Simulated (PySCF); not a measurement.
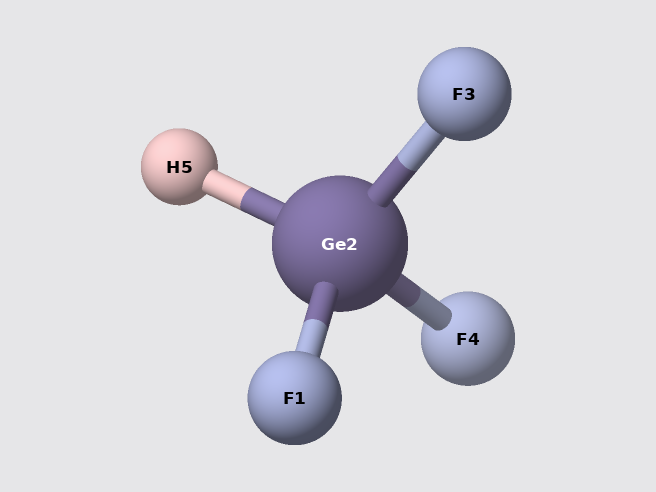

The geometry was computed by an optimisation with PBE0-D3(BJ)/def2-SVP. No frequency run is at hand to confirm it as a minimum. Level of theory: delta-SCF UKS SCAN, pcX-2 on the ionised atom, pcseg-1 elsewhere, spin-free X2C (PySCF 2.14.0).

Give the core-electron binding energies (to vacuum) of F1 1s.

```tsv
atom	level	binding energy (eV)
F1	1s	692.8
```

Timing: the PySCF run behind this (5 atoms in its input) took 2.5 s on one thread of Arm Neoverse V1, with a peak memory of 0.34 GiB. The host was shared with other jobs, which can slow a run.
